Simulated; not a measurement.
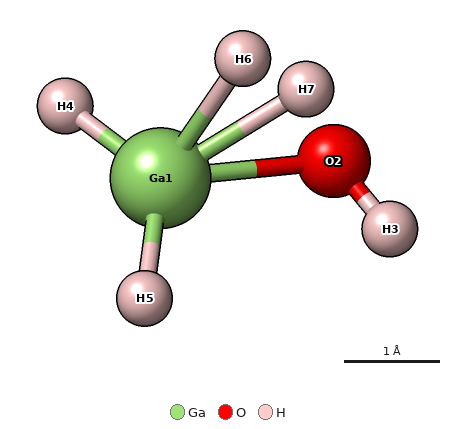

The starting structure (ball-and-stick view, seen on its broad side; atoms are numbered from 1 in the order of the input). Sticks mark near contacts.

# Molecular dynamics, with input and output: GaH5O (part 1 of 5)

- system: GaH5O
- method: RKS r2SCAN-D4/def2-SVP

It belongs to a series of runs on one base structure; here: dynamics from the highest image of the converged band. Figures and captions count atoms from 1; the log counts them from 0 in places.

Log:
```
Engine: dft, aarch64-unknown-linux-gnu
Functional definition: r2SCAN
  parameter k0 = 0.174
  parameter k1 = 0.065
  parameter a1 = 4.9479
  exchange = r2scan_x(k0 = k0, k1 = k1, a1 = a1)
  correlation = r2scan_c
788 factors; their error is unknown
mean field evaluation 1: about -54490.6484 eV, gradient 5.5e1 eV
mean field evaluation 2: about -54461.1035 eV, gradient 1.3e2 eV
mean field evaluation 4: about -54495.5238 eV, gradient 8.7e0 eV
mean field evaluation 8: about -54495.6158 eV, gradient 2.1e-1 eV
mean field evaluation 16: about -54495.5863 eV, gradient 6.3e-5 eV
mean field -54495.58633462 eV, -2002.6758593622 hartree, gradient 6.3e-5 eV, S^2 0.000000; 0 other end points of the search recorded, 0 dependent functions left out
the calculation of the forces begins
reference -54495.58634549 eV, -2002.6758597616 hartree; 22, 22 occupied and 49, 49 virtual orbitals, 788 factors
md step     0: t =     0.00 fs  T =   100.0 K  F+E_penalty+E_count = -54495.60637433 eV  E_kin = 0.064630 eV  conserved = -54495.54174433 eV  (25 SCF iters)
these checks for a lower state are left out or cut short: starts, cluster_reference, orbital_swaps, neighbouring_geometries, increment
788 factors; their error is unknown
mean field -54495.58517989 eV, -2002.6758169264 hartree, gradient 2.6e-5 eV, S^2 0.000000; 0 other end points of the search recorded, 0 dependent functions left out
the calculation of the forces begins
reference -54495.58519075 eV, -2002.6758173257 hartree; 22, 22 occupied and 49, 49 virtual orbitals, 788 factors
md step     1: t =     0.50 fs  T =    98.2 K  F+E_penalty+E_count = -54495.60518019 eV  E_kin = 0.063457 eV  conserved = -54495.54172305 eV  (29 SCF iters)
[... from here on the SCF iterations and repeated set-up lines of each step are left out, up to the last step ...]
md step     2: t =     1.00 fs  T =    92.7 K  F+E_penalty+E_count = -54495.60153945 eV  E_kin = 0.059881 eV  conserved = -54495.54165836 eV  (29 SCF iters)
md step     3: t =     1.50 fs  T =    84.9 K  F+E_penalty+E_count = -54495.59647723 eV  E_kin = 0.054900 eV  conserved = -54495.54157714 eV  (29 SCF iters)
md step     4: t =     2.00 fs  T =    77.0 K  F+E_penalty+E_count = -54495.59126521 eV  E_kin = 0.049750 eV  conserved = -54495.54151500 eV  (29 SCF iters)
md step     5: t =     2.50 fs  T =    70.2 K  F+E_penalty+E_count = -54495.58688095 eV  E_kin = 0.045387 eV  conserved = -54495.54149420 eV  (29 SCF iters)
md step     6: t =     3.00 fs  T =    65.2 K  F+E_penalty+E_count = -54495.58366890 eV  E_kin = 0.042158 eV  conserved = -54495.54151092 eV  (28 SCF iters)
md step     7: t =     3.50 fs  T =    61.7 K  F+E_penalty+E_count = -54495.58139371 eV  E_kin = 0.039853 eV  conserved = -54495.54154041 eV  (29 SCF iters)
md step     8: t =     4.00 fs  T =    58.9 K  F+E_penalty+E_count = -54495.57961254 eV  E_kin = 0.038057 eV  conserved = -54495.54155538 eV  (29 SCF iters)
md step     9: t =     4.50 fs  T =    56.6 K  F+E_penalty+E_count = -54495.57809207 eV  E_kin = 0.036549 eV  conserved = -54495.54154277 eV  (29 SCF iters)
md step    10: t =     5.00 fs  T =    54.9 K  F+E_penalty+E_count = -54495.57701364 eV  E_kin = 0.035504 eV  conserved = -54495.54150955 eV  (29 SCF iters)
md step    11: t =     5.50 fs  T =    54.8 K  F+E_penalty+E_count = -54495.57688118 eV  E_kin = 0.035407 eV  conserved = -54495.54147443 eV  (29 SCF iters)
md step    12: t =     6.00 fs  T =    56.9 K  F+E_penalty+E_count = -54495.57823275 eV  E_kin = 0.036775 eV  conserved = -54495.54145781 eV  (29 SCF iters)
md step    13: t =     6.50 fs  T =    61.7 K  F+E_penalty+E_count = -54495.58132172 eV  E_kin = 0.039849 eV  conserved = -54495.54147231 eV  (29 SCF iters)
md step    14: t =     7.00 fs  T =    68.7 K  F+E_penalty+E_count = -54495.58591611 eV  E_kin = 0.044398 eV  conserved = -54495.54151774 eV  (29 SCF iters)
md step    15: t =     7.50 fs  T =    76.9 K  F+E_penalty+E_count = -54495.59129737 eV  E_kin = 0.049716 eV  conserved = -54495.54158165 eV  (29 SCF iters)
md step    16: t =     8.00 fs  T =    84.8 K  F+E_penalty+E_count = -54495.59646636 eV  E_kin = 0.054826 eV  conserved = -54495.54164070 eV  (29 SCF iters)
md step    17: t =     8.50 fs  T =    91.0 K  F+E_penalty+E_count = -54495.60050932 eV  E_kin = 0.058841 eV  conserved = -54495.54166842 eV  (26 SCF iters)
md step    18: t =     9.00 fs  T =    94.9 K  F+E_penalty+E_count = -54495.60300617 eV  E_kin = 0.061359 eV  conserved = -54495.54164730 eV  (29 SCF iters)
md step    19: t =     9.50 fs  T =    97.1 K  F+E_penalty+E_count = -54495.60430878 eV  E_kin = 0.062732 eV  conserved = -54495.54157672 eV  (29 SCF iters)
md step    20: t =    10.00 fs  T =    99.1 K  F+E_penalty+E_count = -54495.60553425 eV  E_kin = 0.064055 eV  conserved = -54495.54147947 eV  (28 SCF iters)
md step    21: t =    10.50 fs  T =   103.4 K  F+E_penalty+E_count = -54495.60820651 eV  E_kin = 0.066814 eV  conserved = -54495.54139287 eV  (29 SCF iters)
md step    22: t =    11.00 fs  T =   111.9 K  F+E_penalty+E_count = -54495.61368252 eV  E_kin = 0.072333 eV  conserved = -54495.54134977 eV  (29 SCF iters)
md step    23: t =    11.50 fs  T =   125.8 K  F+E_penalty+E_count = -54495.62265257 eV  E_kin = 0.081292 eV  conserved = -54495.54136078 eV  (29 SCF iters)
md step    24: t =    12.00 fs  T =   144.8 K  F+E_penalty+E_count = -54495.63497801 eV  E_kin = 0.093566 eV  conserved = -54495.54141246 eV  (28 SCF iters)
md step    25: t =    12.50 fs  T =   167.8 K  F+E_penalty+E_count = -54495.64990124 eV  E_kin = 0.108420 eV  conserved = -54495.54148087 eV  (28 SCF iters)
md step    26: t =    13.00 fs  T =   193.2 K  F+E_penalty+E_count = -54495.66642354 eV  E_kin = 0.124875 eV  conserved = -54495.54154873 eV  (28 SCF iters)
md step    27: t =    13.50 fs  T =   219.7 K  F+E_penalty+E_count = -54495.68360056 eV  E_kin = 0.141991 eV  conserved = -54495.54160925 eV  (28 SCF iters)
md step    28: t =    14.00 fs  T =   246.1 K  F+E_penalty+E_count = -54495.70068104 eV  E_kin = 0.159024 eV  conserved = -54495.54165726 eV  (28 SCF iters)
md step    29: t =    14.50 fs  T =   271.6 K  F+E_penalty+E_count = -54495.71720223 eV  E_kin = 0.175523 eV  conserved = -54495.54167919 eV  (28 SCF iters)
md step    30: t =    15.00 fs  T =   296.3 K  F+E_penalty+E_count = -54495.73318263 eV  E_kin = 0.191529 eV  conserved = -54495.54165370 eV  (27 SCF iters)
md step    31: t =    15.50 fs  T =   321.5 K  F+E_penalty+E_count = -54495.74938597 eV  E_kin = 0.207813 eV  conserved = -54495.54157259 eV  (27 SCF iters)
md step    32: t =    16.00 fs  T =   349.5 K  F+E_penalty+E_count = -54495.76735495 eV  E_kin = 0.225886 eV  conserved = -54495.54146890 eV  (28 SCF iters)
md step    33: t =    16.50 fs  T =   382.8 K  F+E_penalty+E_count = -54495.78883635 eV  E_kin = 0.247419 eV  conserved = -54495.54141772 eV  (28 SCF iters)
md step    34: t =    17.00 fs  T =   422.6 K  F+E_penalty+E_count = -54495.81464029 eV  E_kin = 0.273155 eV  conserved = -54495.54148562 eV  (28 SCF iters)
md step    35: t =    17.50 fs  T =   467.3 K  F+E_penalty+E_count = -54495.84370706 eV  E_kin = 0.302048 eV  conserved = -54495.54165878 eV  (28 SCF iters)
md step    36: t =    18.00 fs  T =   513.0 K  F+E_penalty+E_count = -54495.87336162 eV  E_kin = 0.331523 eV  conserved = -54495.54183906 eV  (25 SCF iters)
md step    37: t =    18.50 fs  T =   555.3 K  F+E_penalty+E_count = -54495.90079321 eV  E_kin = 0.358873 eV  conserved = -54495.54192062 eV  (28 SCF iters)
md step    38: t =    19.00 fs  T =   592.3 K  F+E_penalty+E_count = -54495.92465071 eV  E_kin = 0.382781 eV  conserved = -54495.54186935 eV  (28 SCF iters)
md step    39: t =    19.50 fs  T =   624.9 K  F+E_penalty+E_count = -54495.94559894 eV  E_kin = 0.403868 eV  conserved = -54495.54173095 eV  (28 SCF iters)
md step    40: t =    20.00 fs  T =   656.2 K  F+E_penalty+E_count = -54495.96567391 eV  E_kin = 0.424091 eV  conserved = -54495.54158315 eV  (28 SCF iters)
md step    41: t =    20.50 fs  T =   689.5 K  F+E_penalty+E_count = -54495.98711728 eV  E_kin = 0.445631 eV  conserved = -54495.54148648 eV  (28 SCF iters)
md step    42: t =    21.00 fs  T =   727.1 K  F+E_penalty+E_count = -54496.01142109 eV  E_kin = 0.469952 eV  conserved = -54495.54146919 eV  (28 SCF iters)
md step    43: t =    21.50 fs  T =   769.5 K  F+E_penalty+E_count = -54496.03885052 eV  E_kin = 0.497314 eV  conserved = -54495.54153687 eV  (28 SCF iters)
md step    44: t =    22.00 fs  T =   814.9 K  F+E_penalty+E_count = -54496.06833201 eV  E_kin = 0.526647 eV  conserved = -54495.54168464 eV  (28 SCF iters)
md step    45: t =    22.50 fs  T =   859.8 K  F+E_penalty+E_count = -54496.09758658 eV  E_kin = 0.555706 eV  conserved = -54495.54188101 eV  (28 SCF iters, 3 dispersion substeps)
md step    46: t =    23.00 fs  T =   900.0 K  F+E_penalty+E_count = -54496.12372387 eV  E_kin = 0.581685 eV  conserved = -54495.54203845 eV  (28 SCF iters, 3 dispersion substeps)
md step    47: t =    23.50 fs  T =   932.3 K  F+E_penalty+E_count = -54496.14460056 eV  E_kin = 0.602557 eV  conserved = -54495.54204377 eV  (28 SCF iters, 3 dispersion substeps)
md step    48: t =    24.00 fs  T =   957.2 K  F+E_penalty+E_count = -54496.16048171 eV  E_kin = 0.618638 eV  conserved = -54495.54184336 eV  (28 SCF iters, 3 dispersion substeps)
md step    49: t =    24.50 fs  T =   979.6 K  F+E_penalty+E_count = -54496.17465858 eV  E_kin = 0.633107 eV  conserved = -54495.54155175 eV  (28 SCF iters, 3 dispersion substeps)
md step    50: t =    25.00 fs  T =  1006.0 K  F+E_penalty+E_count = -54496.19159104 eV  E_kin = 0.650171 eV  conserved = -54495.54141993 eV  (28 SCF iters, 3 dispersion substeps)
md step    51: t =    25.50 fs  T =  1039.2 K  F+E_penalty+E_count = -54496.21320828 eV  E_kin = 0.671606 eV  conserved = -54495.54160247 eV  (28 SCF iters, 3 dispersion substeps)
md step    52: t =    26.00 fs  T =  1075.0 K  F+E_penalty+E_count = -54496.23672595 eV  E_kin = 0.694755 eV  conserved = -54495.54197128 eV  (29 SCF iters, 3 dispersion substeps)
md step    53: t =    26.50 fs  T =  1105.2 K  F+E_penalty+E_count = -54496.25654696 eV  E_kin = 0.714312 eV  conserved = -54495.54223495 eV  (29 SCF iters, 3 dispersion substeps)
md step    54: t =    27.00 fs  T =  1123.8 K  F+E_penalty+E_count = -54496.26855708 eV  E_kin = 0.726342 eV  conserved = -54495.54221498 eV  (26 SCF iters, 3 dispersion substeps)
md step    55: t =    27.50 fs  T =  1130.9 K  F+E_penalty+E_count = -54496.27288017 eV  E_kin = 0.730922 eV  conserved = -54495.54195860 eV  (29 SCF iters, 3 dispersion substeps)
md step    56: t =    28.00 fs  T =  1132.1 K  F+E_penalty+E_count = -54496.27331193 eV  E_kin = 0.731671 eV  conserved = -54495.54164103 eV  (28 SCF iters, 3 dispersion substeps)
md step    57: t =    28.50 fs  T =  1134.6 K  F+E_penalty+E_count = -54496.27469794 eV  E_kin = 0.733269 eV  conserved = -54495.54142889 eV  (28 SCF iters, 3 dispersion substeps)
md step    58: t =    29.00 fs  T =  1143.3 K  F+E_penalty+E_count = -54496.28031931 eV  E_kin = 0.738910 eV  conserved = -54495.54140975 eV  (28 SCF iters, 3 dispersion substeps)
md step    59: t =    29.50 fs  T =  1158.8 K  F+E_penalty+E_count = -54496.29048492 eV  E_kin = 0.748905 eV  conserved = -54495.54158001 eV  (28 SCF iters, 3 dispersion substeps)
md step    60: t =    30.00 fs  T =  1177.0 K  F+E_penalty+E_count = -54496.30255134 eV  E_kin = 0.760685 eV  conserved = -54495.54186668 eV  (27 SCF iters, 3 dispersion substeps)
md step    61: t =    30.50 fs  T =  1191.3 K  F+E_penalty+E_count = -54496.31208647 eV  E_kin = 0.769943 eV  conserved = -54495.54214390 eV  (27 SCF iters, 3 dispersion substeps)
md step    62: t =    31.00 fs  T =  1195.5 K  F+E_penalty+E_count = -54496.31489760 eV  E_kin = 0.772642 eV  conserved = -54495.54225607 eV  (27 SCF iters, 3 dispersion substeps)
md step    63: t =    31.50 fs  T =  1187.4 K  F+E_penalty+E_count = -54496.30947754 eV  E_kin = 0.767392 eV  conserved = -54495.54208532 eV  (27 SCF iters, 3 dispersion substeps)
md step    64: t =    32.00 fs  T =  1171.2 K  F+E_penalty+E_count = -54496.29864387 eV  E_kin = 0.756949 eV  conserved = -54495.54169534 eV  (27 SCF iters, 3 dispersion substeps)
md step    65: t =    32.50 fs  T =  1155.9 K  F+E_penalty+E_count = -54496.28841875 eV  E_kin = 0.747058 eV  conserved = -54495.54136107 eV  (27 SCF iters, 3 dispersion substeps)
md step    66: t =    33.00 fs  T =  1148.7 K  F+E_penalty+E_count = -54496.28381060 eV  E_kin = 0.742432 eV  conserved = -54495.54137832 eV  (28 SCF iters, 3 dispersion substeps)
md step    67: t =    33.50 fs  T =  1149.3 K  F+E_penalty+E_count = -54496.28454221 eV  E_kin = 0.742796 eV  conserved = -54495.54174668 eV  (28 SCF iters, 3 dispersion substeps)
md step    68: t =    34.00 fs  T =  1149.5 K  F+E_penalty+E_count = -54496.28507323 eV  E_kin = 0.742913 eV  conserved = -54495.54216030 eV  (27 SCF iters, 3 dispersion substeps)
md step    69: t =    34.50 fs  T =  1140.0 K  F+E_penalty+E_count = -54496.27907718 eV  E_kin = 0.736764 eV  conserved = -54495.54231290 eV  (27 SCF iters, 3 dispersion substeps)
md step    70: t =    35.00 fs  T =  1117.0 K  F+E_penalty+E_count = -54496.26404854 eV  E_kin = 0.721909 eV  conserved = -54495.54213940 eV  (27 SCF iters, 3 dispersion substeps)
md step    71: t =    35.50 fs  T =  1084.2 K  F+E_penalty+E_count = -54496.24250569 eV  E_kin = 0.700733 eV  conserved = -54495.54177298 eV  (27 SCF iters, 3 dispersion substeps)
md step    72: t =    36.00 fs  T =  1050.0 K  F+E_penalty+E_count = -54496.22004175 eV  E_kin = 0.678629 eV  conserved = -54495.54141293 eV  (27 SCF iters, 3 dispersion substeps)
md step    73: t =    36.50 fs  T =  1022.7 K  F+E_penalty+E_count = -54496.20221664 eV  E_kin = 0.660991 eV  conserved = -54495.54122592 eV  (27 SCF iters, 3 dispersion substeps)
md step    74: t =    37.00 fs  T =  1006.7 K  F+E_penalty+E_count = -54496.19193868 eV  E_kin = 0.650652 eV  conserved = -54495.54128710 eV  (27 SCF iters, 3 dispersion substeps)
md step    75: t =    37.50 fs  T =  1000.7 K  F+E_penalty+E_count = -54496.18828971 eV  E_kin = 0.646733 eV  conserved = -54495.54155647 eV  (27 SCF iters, 3 dispersion substeps)
md step    76: t =    38.00 fs  T =   998.3 K  F+E_penalty+E_count = -54496.18710994 eV  E_kin = 0.645208 eV  conserved = -54495.54190225 eV  (27 SCF iters, 3 dispersion substeps)
md step    77: t =    38.50 fs  T =   991.8 K  F+E_penalty+E_count = -54496.18314641 eV  E_kin = 0.641026 eV  conserved = -54495.54212064 eV  (26 SCF iters, 3 dispersion substeps)
md step    78: t =    39.00 fs  T =   976.6 K  F+E_penalty+E_count = -54496.17319651 eV  E_kin = 0.631153 eV  conserved = -54495.54204400 eV  (26 SCF iters, 3 dispersion substeps)
md step    79: t =    39.50 fs  T =   954.7 K  F+E_penalty+E_count = -54496.15866001 eV  E_kin = 0.616998 eV  conserved = -54495.54166180 eV  (27 SCF iters, 3 dispersion substeps)
md step    80: t =    40.00 fs  T =   934.9 K  F+E_penalty+E_count = -54496.14545088 eV  E_kin = 0.604221 eV  conserved = -54495.54123008 eV  (27 SCF iters, 3 dispersion substeps)
md step    81: t =    40.50 fs  T =   926.8 K  F+E_penalty+E_count = -54496.14009210 eV  E_kin = 0.598992 eV  conserved = -54495.54110042 eV  (28 SCF iters, 3 dispersion substeps)
md step    82: t =    41.00 fs  T =   933.3 K  F+E_penalty+E_count = -54496.14455202 eV  E_kin = 0.603177 eV  conserved = -54495.54137507 eV  (28 SCF iters, 3 dispersion substeps)
md step    83: t =    41.50 fs  T =   948.4 K  F+E_penalty+E_count = -54496.15473780 eV  E_kin = 0.612929 eV  conserved = -54495.54180850 eV  (27 SCF iters, 3 dispersion substeps)
md step    84: t =    42.00 fs  T =   962.3 K  F+E_penalty+E_count = -54496.16404060 eV  E_kin = 0.621962 eV  conserved = -54495.54207830 eV  (27 SCF iters, 3 dispersion substeps)
md step    85: t =    42.50 fs  T =   968.7 K  F+E_penalty+E_count = -54496.16815647 eV  E_kin = 0.626100 eV  conserved = -54495.54205636 eV  (28 SCF iters, 3 dispersion substeps)
md step    86: t =    43.00 fs  T =   967.6 K  F+E_penalty+E_count = -54496.16721043 eV  E_kin = 0.625390 eV  conserved = -54495.54182045 eV  (26 SCF iters, 3 dispersion substeps)
md step    87: t =    43.50 fs  T =   964.2 K  F+E_penalty+E_count = -54496.16472326 eV  E_kin = 0.623195 eV  conserved = -54495.54152863 eV  (27 SCF iters, 3 dispersion substeps)
md step    88: t =    44.00 fs  T =   965.3 K  F+E_penalty+E_count = -54496.16518748 eV  E_kin = 0.623866 eV  conserved = -54495.54132184 eV  (27 SCF iters, 3 dispersion substeps)
md step    89: t =    44.50 fs  T =   975.5 K  F+E_penalty+E_count = -54496.17179067 eV  E_kin = 0.630497 eV  conserved = -54495.54129362 eV  (26 SCF iters, 3 dispersion substeps)
md step    90: t =    45.00 fs  T =   995.6 K  F+E_penalty+E_count = -54496.18493678 eV  E_kin = 0.643469 eV  conserved = -54495.54146819 eV  (25 SCF iters, 3 dispersion substeps)
md step    91: t =    45.50 fs  T =  1021.4 K  F+E_penalty+E_count = -54496.20188060 eV  E_kin = 0.660100 eV  conserved = -54495.54178056 eV  (25 SCF iters, 3 dispersion substeps)
md step    92: t =    46.00 fs  T =  1045.6 K  F+E_penalty+E_count = -54496.21781548 eV  E_kin = 0.675747 eV  conserved = -54495.54206849 eV  (25 SCF iters, 3 dispersion substeps)
md step    93: t =    46.50 fs  T =  1061.9 K  F+E_penalty+E_count = -54496.22844854 eV  E_kin = 0.686315 eV  conserved = -54495.54213344 eV  (25 SCF iters, 3 dispersion substeps)
md step    94: t =    47.00 fs  T =  1069.3 K  F+E_penalty+E_count = -54496.23297937 eV  E_kin = 0.691088 eV  conserved = -54495.54189134 eV  (26 SCF iters, 3 dispersion substeps)
md step    95: t =    47.50 fs  T =  1073.3 K  F+E_penalty+E_count = -54496.23516400 eV  E_kin = 0.693645 eV  conserved = -54495.54151884 eV  (24 SCF iters, 3 dispersion substeps)
md step    96: t =    48.00 fs  T =  1081.9 K  F+E_penalty+E_count = -54496.24059320 eV  E_kin = 0.699245 eV  conserved = -54495.54134782 eV  (26 SCF iters, 3 dispersion substeps)
md step    97: t =    48.50 fs  T =  1099.0 K  F+E_penalty+E_count = -54496.25180753 eV  E_kin = 0.710266 eV  conserved = -54495.54154191 eV  (26 SCF iters, 3 dispersion substeps)
md step    98: t =    49.00 fs  T =  1120.2 K  F+E_penalty+E_count = -54496.26592687 eV  E_kin = 0.724006 eV  conserved = -54495.54192074 eV  (26 SCF iters, 3 dispersion substeps)
md step    99: t =    49.50 fs  T =  1137.3 K  F+E_penalty+E_count = -54496.27722663 eV  E_kin = 0.735052 eV  conserved = -54495.54217434 eV  (25 SCF iters, 3 dispersion substeps)
md step   100: t =    50.00 fs  T =  1144.3 K  F+E_penalty+E_count = -54496.28169647 eV  E_kin = 0.739535 eV  conserved = -54495.54216099 eV  (25 SCF iters, 3 dispersion substeps)
md step   101: t =    50.50 fs  T =  1140.9 K  F+E_penalty+E_count = -54496.27932324 eV  E_kin = 0.737371 eV  conserved = -54495.54195265 eV  (25 SCF iters, 3 dispersion substeps)
md step   102: t =    51.00 fs  T =  1131.8 K  F+E_penalty+E_count = -54496.27316579 eV  E_kin = 0.731460 eV  conserved = -54495.54170556 eV  (26 SCF iters, 3 dispersion substeps)
md step   103: t =    51.50 fs  T =  1122.5 K  F+E_penalty+E_count = -54496.26700081 eV  E_kin = 0.725457 eV  conserved = -54495.54154414 eV  (26 SCF iters, 3 dispersion substeps)
md step   104: t =    52.00 fs  T =  1116.8 K  F+E_penalty+E_count = -54496.26332970 eV  E_kin = 0.721802 eV  conserved = -54495.54152751 eV  (26 SCF iters, 3 dispersion substeps)
md step   105: t =    52.50 fs  T =  1115.2 K  F+E_penalty+E_count = -54496.26239998 eV  E_kin = 0.720747 eV  conserved = -54495.54165340 eV  (26 SCF iters, 3 dispersion substeps)
md step   106: t =    53.00 fs  T =  1114.6 K  F+E_penalty+E_count = -54496.26222145 eV  E_kin = 0.720355 eV  conserved = -54495.54186644 eV  (25 SCF iters, 3 dispersion substeps)
md step   107: t =    53.50 fs  T =  1110.1 K  F+E_penalty+E_count = -54496.25949974 eV  E_kin = 0.717448 eV  conserved = -54495.54205168 eV  (25 SCF iters, 3 dispersion substeps)
md step   108: t =    54.00 fs  T =  1097.7 K  F+E_penalty+E_count = -54496.25149412 eV  E_kin = 0.709433 eV  conserved = -54495.54206123 eV  (25 SCF iters, 3 dispersion substeps)
md step   109: t =    54.50 fs  T =  1077.5 K  F+E_penalty+E_count = -54496.23824230 eV  E_kin = 0.696417 eV  conserved = -54495.54182483 eV  (25 SCF iters, 3 dispersion substeps)
md step   110: t =    55.00 fs  T =  1055.2 K  F+E_penalty+E_count = -54496.22346291 eV  E_kin = 0.681987 eV  conserved = -54495.54147587 eV  (25 SCF iters, 3 dispersion substeps)
md step   111: t =    55.50 fs  T =  1038.4 K  F+E_penalty+E_count = -54496.21240338 eV  E_kin = 0.671094 eV  conserved = -54495.54130899 eV  (25 SCF iters, 3 dispersion substeps)
md step   112: t =    56.00 fs  T =  1030.5 K  F+E_penalty+E_count = -54496.20750610 eV  E_kin = 0.666013 eV  conserved = -54495.54149293 eV  (26 SCF iters, 3 dispersion substeps)
md step   113: t =    56.50 fs  T =  1027.6 K  F+E_penalty+E_count = -54496.20601452 eV  E_kin = 0.664150 eV  conserved = -54495.54186447 eV  (26 SCF iters, 3 dispersion substeps)
md step   114: t =    57.00 fs  T =  1021.5 K  F+E_penalty+E_count = -54496.20232305 eV  E_kin = 0.660215 eV  conserved = -54495.54210823 eV  (25 SCF iters, 3 dispersion substeps)
```

The r2SCAN-D4/def2-SVP dynamics run behind this (7 atoms in its input) needed 9.2 min of wall time on one thread of Arm Neoverse V1, with a peak memory of 0.12 GiB. Command: `dft run input.yaml --threads 1 --pin off --max-ram 2048MiB --backend cpu --events-out ev --progress --plain --runs-dir out`. The host was shared, so the time is rough. The program was a development build.
